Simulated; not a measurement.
# YV: magnetic states, part 3 of 4

Aim, for YV: find which magnetic order is lowest.

DFT PBE, scalar-relativistic, plane waves, PAW for the base; runs at other levels say so in their headings and inputs. Steps at another level of theory say so in their titles or inputs.

### Step 5. Start: antiferromagnetic, doubled cell, propagation vector (0, 1/2, 1/2), with r2SCAN

File input.yaml:

```yaml
crystal:
  lattice:
    - [3.6152368082, 0.0, 0.0]
    - [0.0, 3.6152368082, 3.6164416475]
    - [0.0, 0.0, 7.2328832951]
  atoms:
    - { symbol: V, position: [1.0, 1.0, 0.0], spin: 2.0 }
    - { symbol: "Y", position: [0.5, 0.5, 1.0] }
    - { symbol: V, position: [1.0, 1.0, 0.5], spin: -2.0 }
    - { symbol: "Y", position: [0.5, 0.5, 0.5] }
basis:
  ecutwfc: 500
kpoints:
  mp_grid: { grid: [12, 12, 12] }
hamiltonian:
  xc: r2scan
scf:
  occupations: { method: gaussian, width: 0.1 }
  lower_state_search: "off"
output:
  forces: true
  stress: true
  eigenvalues: true
  populations: true
magnetization:
  spin_polarized: true
```

Started as:

```bash
$ dft run input.yaml --threads 1 --pin off --max-ram 2560MiB --backend cpu --events-out ev --progress --plain --runs-dir out
```

Log:

```text
Warning: RAYON_NUM_THREADS=1 ignored (pool sized by the plan → 1); use --threads N
Engine: dft, x86_64-unknown-linux-gnu
Pseudopotentials: kind: paw
Pseudopotential: V, paw, valence charge 13, recommended cutoff 500 eV (meta_gga), V.paw
Pseudopotential: Y, paw, valence charge 11, recommended cutoff 500 eV (meta_gga), Y.paw
Functional definition: r2SCAN
  parameter k0 = 0.174
  parameter k1 = 0.065
  parameter a1 = 4.9479
  exchange = r2scan_x(k0 = k0, k1 = k1, a1 = a1)
  correlation = r2scan_c
Crystal: 4 atoms, lattice volume = 94.533 Å³
Basis set: ecut = 500 eV, 2393 PW (Γ), exchange–correlation on 108×160×216 points (64 copies of the dense FFT grid, shifted against one another)
Bands: 32, of which v1, the nominal top of the filled ones, is band 24 counted from 1 (23 counted from 0)
Symmetry: 8 space group operations
Space group: Cmmm (ITA 65), of the structure as read, at distance tolerance 4.6e-5 Å
Magnetic group: BNS 65.489 (UNI 587), of the structure as read, at distance tolerance 4.6e-5 Å
k-points: 301 of 1728
Non-local potential: V, projectors of the file, l = 0: 3, l = 1: 2, l = 2: 3, l = 3: 1
Non-local potential: Y, projectors of the file, l = 0: 3, l = 1: 2, l = 2: 2, l = 3: 1
PAW form: soft (Blöchl's): semilocal exchange-correlation on the pseudo side does not see the compensation charge
PAW frozen core: V, regenerated for the run's functional (the file was generated under x = pbe(κ = 0.804, μ = 0.2195149727645171), c = pbe(β = 0.06672455060314922))
PAW frozen core: Y, regenerated for the run's functional (the file was generated under x = pbe(κ = 0.804, μ = 0.2195149727645171), c = pbe(β = 0.06672455060314922))
PAW one-centre angular grid: V, 590 points (default); XC on 160 Gauss nodes
PAW one-centre angular grid: Y, 590 points (default); XC on 160 Gauss nodes
Initial density: superposition of atomic densities (chi_scale 0.1, normalization cell)
Starting moments: Σ|m| = 4 μB on 2 of 4 sites
Starting magnetic order: antiferromagnet; a translation exchanges its spin sublattices: spin-degenerate at every k-point
Initial wavefunctions: pseudopotential atomic-orbital guess
Functional: x = r2scan, c = r2scan; τ floored in thin density (d = 2e-4 eV/Å³)
iter 1 solved again at ethr=1.58e-3 eV; its pass at ethr=3.10e-3 eV (dr2=7.56e-1 eV) is discarded
SCF iter   1: F=-13551.866517 eV  HF=-13551.167647 eV  |F-HF|=6.99e-1  |Δ(HF+E_count)|=         —  Δρ=2.22e-2 (↑2.22e-2 ↓2.22e-2)  dr2=7.52e-1  dr2_τ=4.16e-2  dr2_m=3.42e-1  M=0.000 μB ∫|m|=5.814 μB  β_m=1.00  ethr=1.58e-3  ⟨swp⟩=1.0  Hψ=47718  notcnv=0
preconditioner: auto → Kerker (q_TF=auto, 2.437 Å⁻¹)  [metal: Δε(μ)=0.005 eV  Ē_g=2.988 eV  σ=0.100 eV  W_gap=0.03  n_scr=18 (ndim 8)  ℏωp=15.3 eV  f_vac=0.000  D(μ)=8.89/eV (n_scr^D=112)]
spin=Collinear: Kerker preconditioning applied to the charge; magnetization (m = ρ↑ − ρ↓) channel mixes plain (no charge-response kernel on spin).
SCF iter   2: F=-13551.994489 eV  HF=-13552.263948 eV  |F-HF|=2.69e-1  |Δ(HF+E_count)|=    1.10e0  Δρ=1.90e-2 (↑1.90e-2 ↓1.90e-2)  dr2=1.11e0  dr2_τ=8.29e-3  dr2_m=1.85e-1  M=0.000 μB ∫|m|=6.968 μB  β_m=1.00  ethr=1.57e-3  ⟨swp⟩=2.4  Hψ=21217  notcnv=0  defer=27  κ⁻¹=1.0e0(r=1)
SCF iter   3: F=-13551.326992 eV  HF=-13552.562445 eV  |F-HF|=1.24e0  |Δ(HF+E_count)|=   2.98e-1  Δρ=1.94e-2 (↑1.94e-2 ↓1.94e-2)  dr2=2.13e0  dr2_τ=6.39e-3  dr2_m=6.83e-2  M=0.000 μB ∫|m|=7.497 μB  β_m=1.00  ethr=1.57e-3  ⟨swp⟩=2.0  Hψ=15446  notcnv=0  defer=567  κ⁻¹=6.0e-2(r=2)
SCF iter   4: F=-13552.575149 eV  HF=-13552.471494 eV  |F-HF|=1.04e-1  |Δ(HF+E_count)|=   9.10e-2  Δρ=1.24e-2 (↑1.24e-2 ↓1.24e-2)  dr2=2.36e-1  dr2_τ=1.74e-2  dr2_m=8.38e-2  M=0.000 μB ∫|m|=7.234 μB  β_m=0.30  ethr=1.57e-3  ⟨swp⟩=3.1  Hψ=19495  notcnv=0  defer=560  κ⁻¹=3.9e-4(r=3)
SCF iter   5: F=-13552.654554 eV  HF=-13552.617893 eV  |F-HF|=3.67e-2  |Δ(HF+E_count)|=   1.46e-1  Δρ=8.33e-3 (↑8.33e-3 ↓8.33e-3)  dr2=1.36e-1  dr2_τ=9.06e-4  dr2_m=3.19e-2  M=0.000 μB ∫|m|=7.292 μB  β_m=0.30  ethr=4.91e-4  ⟨swp⟩=2.2  Hψ=14377  notcnv=0  defer=498  κ⁻¹=3.7e-4(r=4)
SCF iter   6: F=-13552.748131 eV  HF=-13552.682813 eV  |F-HF|=6.53e-2  |Δ(HF+E_count)|=   6.49e-2  Δρ=1.85e-3 (↑1.85e-3 ↓1.85e-3)  dr2=4.55e-3  dr2_τ=5.46e-4  dr2_m=1.32e-3  M=0.000 μB ∫|m|=7.425 μB  β_m=1.00  ethr=2.83e-4  ⟨swp⟩=2.1  Hψ=14380  notcnv=0  defer=496  κ⁻¹=1.5e-5(r=5)
SCF iter   7: F=-13552.753175 eV  HF=-13552.725923 eV  |F-HF|=2.73e-2  |Δ(HF+E_count)|=   4.31e-2  Δρ=1.46e-3 (↑1.46e-3 ↓1.46e-3)  dr2=4.80e-3  dr2_τ=1.02e-4  dr2_m=8.98e-4  M=0.000 μB ∫|m|=7.479 μB  β_m=0.30  ethr=9.49e-6  ⟨swp⟩=2.0  Hψ=19815  notcnv=0  defer=493  κ⁻¹=5.4e-6(r=6)
SCF iter   8: F=-13552.756981 eV  HF=-13552.741181 eV  |F-HF|=1.58e-2  |Δ(HF+E_count)|=   1.53e-2  Δρ=5.55e-4 (↑5.55e-4 ↓5.55e-4)  dr2=2.61e-4  dr2_τ=7.21e-6  dr2_m=2.29e-4  M=0.000 μB ∫|m|=7.500 μB  β_m=1.00  ethr=9.49e-6  ⟨swp⟩=2.0  Hψ=17129  notcnv=0  defer=493  κ⁻¹=2.3e-6(r=7)
SCF iter   9: F=-13552.758168 eV  HF=-13552.750776 eV  |F-HF|=7.39e-3  |Δ(HF+E_count)|=   9.60e-3  Δρ=4.12e-4 (↑4.12e-4 ↓4.12e-4)  dr2=3.57e-4  dr2_τ=2.86e-6  dr2_m=7.91e-5  M=0.000 μB ∫|m|=7.544 μB  β_m=1.00  ethr=5.44e-7  ⟨swp⟩=2.0  Hψ=17824  notcnv=0  defer=493  κ⁻¹=4.1e-7(r=8)
SCF iter  10: F=-13552.758735 eV  HF=-13552.754785 eV  |F-HF|=3.95e-3  |Δ(HF+E_count)|=   4.01e-3  Δρ=3.21e-4 (↑3.21e-4 ↓3.21e-4)  dr2=1.98e-4  dr2_τ=2.27e-6  dr2_m=5.97e-5  M=0.000 μB ∫|m|=7.571 μB  β_m=1.00  ethr=5.44e-7  ⟨swp⟩=2.0  Hψ=17905  notcnv=0  defer=493  κ⁻¹=3.1e-8(r=8)
SCF iter  11: F=-13552.758941 eV  HF=-13552.756682 eV  |F-HF|=2.26e-3  |Δ(HF+E_count)|=   1.90e-3  Δρ=1.49e-4 (↑1.49e-4 ↓1.49e-4)  dr2=5.16e-5  dr2_τ=5.17e-7  dr2_m=9.91e-6  M=0.000 μB ∫|m|=7.584 μB  β_m=1.00  ethr=4.13e-7  ⟨swp⟩=2.0  Hψ=17879  notcnv=0  defer=489  κ⁻¹=9.6e-9(r=8)
SCF iter  12: F=-13552.759025 eV  HF=-13552.757839 eV  |F-HF|=1.19e-3  |Δ(HF+E_count)|=   1.16e-3  Δρ=1.06e-4 (↑1.06e-4 ↓1.06e-4)  dr2=2.70e-5  dr2_τ=2.60e-7  dr2_m=5.94e-6  M=0.000 μB ∫|m|=7.593 μB  β_m=0.30  ethr=1.07e-7  ⟨swp⟩=2.0  Hψ=16920  notcnv=0  defer=489
Mixer restart at iter 12: flushing history
spin-set hold released at iteration 12 (site moments contracting): the magnetisation degrees of freedom join the quasi-Newton model from the next iteration; the mixer history was flushed
SCF iter  13: F=-13552.759058 eV  HF=-13552.758456 eV  |F-HF|=6.02e-4  |Δ(HF+E_count)|=   6.17e-4  Δρ=9.47e-5 (↑9.47e-5 ↓9.47e-5)  dr2=1.67e-5  dr2_τ=1.57e-7  dr2_m=4.82e-6  M=0.000 μB ∫|m|=7.594 μB  β_m=0.30  ethr=5.63e-8  ⟨swp⟩=2.0  Hψ=16467  notcnv=0  defer=489  κ⁻¹=1.0e0(r=1)
SCF iter  14: F=-13552.759100 eV  HF=-13552.759086 eV  |F-HF|=1.41e-5  |Δ(HF+E_count)|=   6.30e-4  Δρ=7.55e-5 (↑7.55e-5 ↓7.55e-5)  dr2=5.74e-6  dr2_τ=1.63e-7  dr2_m=2.82e-6  M=0.000 μB ∫|m|=7.598 μB  β_m=0.30  ethr=3.47e-8  ⟨swp⟩=2.0  Hψ=16498  notcnv=0  defer=489  κ⁻¹=2.6e-2(r=2)
SCF iter  15: F=-13552.759102 eV  HF=-13552.758949 eV  |F-HF|=1.52e-4  |Δ(HF+E_count)|=   1.37e-4  Δρ=3.11e-5 (↑3.11e-5 ↓3.11e-5)  dr2=1.47e-6  dr2_τ=2.94e-8  dr2_m=3.11e-7  M=0.000 μB ∫|m|=7.603 μB  β_m=0.30  ethr=1.20e-8  ⟨swp⟩=2.0  Hψ=16580  notcnv=0  defer=489  κ⁻¹=9.8e-3(r=3)
SCF iter  16: F=-13552.759106 eV  HF=-13552.759077 eV  |F-HF|=2.86e-5  |Δ(HF+E_count)|=   1.28e-4  Δρ=1.85e-5 (↑1.85e-5 ↓1.85e-5)  dr2=4.44e-7  dr2_τ=9.92e-9  dr2_m=2.21e-7  M=0.000 μB ∫|m|=7.603 μB  β_m=0.30  ethr=3.06e-9  ⟨swp⟩=2.0  Hψ=16584  notcnv=0  defer=489  κ⁻¹=2.5e-3(r=4)
SCF iter  17: F=-13552.759106 eV  HF=-13552.759081 eV  |F-HF|=2.55e-5  |Δ(HF+E_count)|=   3.23e-6  Δρ=1.80e-5 (↑1.80e-5 ↓1.80e-5)  dr2=4.18e-7  dr2_τ=9.58e-9  dr2_m=2.10e-7  M=0.000 μB ∫|m|=7.603 μB  β_m=0.30  ethr=9.24e-10  ⟨swp⟩=1.0  Hψ=9142  notcnv=0  defer=489  κ⁻¹=1.3e-5(r=5)
SCF iter  18: F=-13552.759107 eV  HF=-13552.759105 eV  |F-HF|=2.71e-6  |Δ(HF+E_count)|=   2.41e-5  Δρ=4.06e-6 (↑4.06e-6 ↓4.06e-6)  dr2=2.67e-8  dr2_τ=6.02e-10  dr2_m=6.00e-9  M=0.000 μB ∫|m|=7.603 μB  β_m=0.30  ethr=2.08e-10  ⟨swp⟩=8.4  Hψ=42691  notcnv=0  κ⁻¹=4.1e-7(r=6)
SCF iter  19: F=-13552.759107 eV  HF=-13552.759107 eV  |F-HF|=9.34e-7  |Δ(HF+E_count)|=   1.88e-6  Δρ=2.47e-6 (↑2.47e-6 ↓2.47e-6)  dr2=5.34e-9  dr2_τ=1.70e-10  dr2_m=2.04e-9  M=0.000 μB ∫|m|=7.603 μB  β_m=0.30  ethr=5.56e-11  ⟨swp⟩=3.7  Hψ=28226  notcnv=0  κ⁻¹=4.0e-7(r=7)
SCF iter  20: F=-13552.759107 eV  HF=-13552.759107 eV  |F-HF|=1.67e-7  |Δ(HF+E_count)|=   8.12e-7  Δρ=8.52e-7 (↑8.52e-7 ↓8.52e-7)  dr2=7.97e-10  dr2_τ=2.47e-11  dr2_m=3.38e-10  M=0.000 μB ∫|m|=7.602 μB  ethr=1.11e-11  ⟨swp⟩=4.0  Hψ=31109  notcnv=0
SCF 1 converged in 20 iterations: F = -13552.759107 eV  dr2 = 7.97e-10
this state was not tested for a lower state beside it, because the mixer in use, unlike msr1, does not test its closes by its own steps (another_mixer; see scf.mixing.algorithm and scf.lower_state_search)
SCF converged after 20 iterations
Magnetization: 0.0000 μB (24.0000 up, 24.0000 down)
Absolute magnetization: 7.6029 μB (∫|ρ↑−ρ↓|, with the PAW one-centre terms)
Spin contamination: 3.5397 ħ² per cell (⟨S²⟩ above its minimum at these occupations)
Per-site moments (μB) at R_I (Å): [(2.958222024074898, 1.2916343394869318), (-4.320258460246057e-16, 1.2916343394869318), (-2.958222024074898, 1.2916343394869318), (4.2568621469599106e-16, 1.2916343394869318)]
Free energy (F): -13552.759107 eV
Harris-Foulkes:  -13552.759107 eV  (|F-HF|=1.67e-7)
Internal energy: -13552.734661 eV  (E = F + TS)
E sigma→0 (E₀):  -13552.746884 eV
Entropy (-TS):   -0.024447 eV (-6.112 meV/atom)
Fermi energy:    10.934062 eV
--- Per-component energies (eV) ---
  E_band       = -665.897334
  E_kinetic    = 1278.750052
  E_local      = -3595.879491  (includes V_loc(G=0)·N_el)
  E_nonlocal   = 20.211391
  E_hartree    = 1455.330073
  E_xc         = -586.218570
  E_vxc        = -809.766508  (∫ρ·V_xc dr)
  E_paw        = -7933.715773  (= ΣΔE_a)
  E_vpaw       = -519.860565  (= ΣTr[D̂ρ^β])
  E_aug_tail   = 0.000371  (compensation charges beyond the density's cutoff)
  E_vtau       = 49.986209  (kinetic-family band-sum trace: ∫τ·v_τ [+ j·A + Jᵃ·Aᵃ] dr)
  E_ewald      = -4190.373246
  E_core_change = -0.839469  (= ΣΔE_core)
  E_smearing   = -0.024447  (= −TS)
  E_closure    = 0.000000  (closes the sum)
  Σ components = -13552.759107   (vs F -13552.759107, Δ=0.00e0)
--- Forces (eV/Å), atoms counted from 1 ---
  atom   1  V      0.00000000     0.00000000     0.00000000
  atom   2  Y      0.00000000     0.00000000     0.00000000
  atom   3  V      0.00000000     0.00000000     0.00000000
  atom   4  Y      0.00000000     0.00000000     0.00000000
  max |Σ_I F_I| component: 3.11e-28 eV/Å
--- Stress (GPa, compression-positive) ---
        1.515196      -0.000000      -0.000000
       -0.000000       0.342884      -0.000000
       -0.000000      -0.000000       0.331237
  P = ⅓ Tr σ = 0.7298 GPa (7.298 kbar)
--- Band table (eV; the first three rows and the last of 602) ---
  k-point 0 ↑: bands = ["-56.2475", "-53.0099", "-32.4860", "-32.4417", "-29.0374", "-29.0092", "-29.0091", "-25.7665", "-25.7161", "-25.7159", "-12.0131", "-12.0124", "-11.7237", "-11.7233", "-11.7015", "-11.6463", "5.4126", "8.5615", "9.0132", "9.4038", "9.5436", "10.0247", "10.0253", "12.0831", "12.0839", "12.3704", "13.0706", "13.2462", "13.2565", "13.2579", "14.8428", "14.9578"]
  k-point 1 ↑: bands = ["-56.2475", "-53.0099", "-32.4853", "-32.4426", "-29.0374", "-29.0091", "-29.0089", "-25.7665", "-25.7160", "-25.7158", "-12.0099", "-12.0085", "-11.7293", "-11.7280", "-11.7007", "-11.6474", "5.4679", "8.5823", "9.0164", "9.4312", "9.5726", "10.0296", "10.0529", "11.8394", "11.9683", "12.4928", "13.1614", "13.2526", "13.2703", "13.2894", "14.8109", "14.9614"]
  k-point 2 ↑: bands = ["-56.2475", "-53.0099", "-32.4833", "-32.4450", "-29.0374", "-29.0091", "-29.0082", "-25.7665", "-25.7160", "-25.7154", "-12.0009", "-11.9962", "-11.7458", "-11.7413", "-11.6984", "-11.6506", "5.6305", "8.6083", "9.0385", "9.5121", "9.6613", "10.0425", "10.1325", "11.4349", "11.7074", "12.6174", "13.2398", "13.2938", "13.3481", "13.3806", "14.6957", "14.9724"]
  k-point 300 ↓: bands = ["-56.2463", "-53.0084", "-32.4420", "-32.4419", "-29.0603", "-29.0069", "-29.0068", "-25.7947", "-25.7136", "-25.7134", "-12.0543", "-11.9722", "-11.9721", "-11.9556", "-11.7166", "-11.6368", "8.0133", "8.7863", "8.7868", "8.9751", "9.7329", "11.4956", "11.5087", "11.5109", "12.1550", "12.1565", "12.3337", "12.5949", "12.7103", "12.7306", "14.5019", "14.5748"]
--- Löwdin populations: 4 sites ---
  site symbol       q [e]    m [muB]
     0      V     12.5990     3.2887
     1      Y     11.1728    -0.0000
     2      V     12.5990    -3.2887
     3      Y     11.1728    -0.0000
  spilling = 0.009510 (of n_electrons = 48.000000)
```

Wall time 2.1 min (1 thread of Intel Xeon 6975P-C (Granite Rapids), shared host); peak memory 1.6 GiB.

This run gives -3388.1867 eV/atom at zero smearing, pressure 0.73 GPa and no gap on the mesh. Site moments in spheres: V +2.96, V -2.96 μB; cell moment 0.00 μB. The log warns that the state wasn't tested for a lower one.

### Step 6. Which state is lowest with r2SCAN

All runs keep the base geometry. A propagation vector, in units of the reciprocal vectors, doubles the cell. Where the doubled cell's mesh is not equivalent to the base mesh, its energy counts from a parallel run in the same cell. Energies are extrapolated to zero smearing. Site moments are spin moments in atom-centred spheres that scale with the neighbour distance.

| start | ends | energy above the lowest (meV/atom) | site moments (μB) | gap on the mesh (eV) | pressure (GPa) | CPU time |
| --- | --- | --- | --- | --- | --- | --- |
| antiferromagnetic, doubled cell, propagation vector (0, 1/2, 1/2) | antiferromagnetic | 0.00 | V +2.96, V -2.96 | metal | 0.7 | 2.1 min |
| ferromagnetic | ferromagnetic | 23.6 | V +2.86, Y +0.25 | metal | 1.7 | 41 s |
| no spin | non-magnetic (imposed) | 641 | none | metal | -5.4 | 11 s |

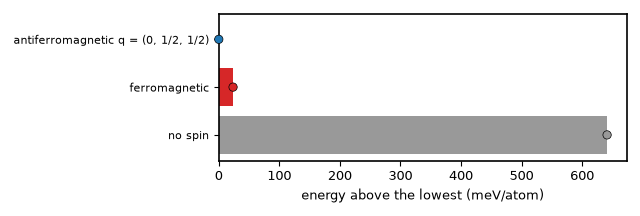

Energy of the state reached from each start; grey ends non-magnetic, red ferromagnetic, blue antiferromagnetic, green ferrimagnetic.

(Part 3 of 4 ends here.)
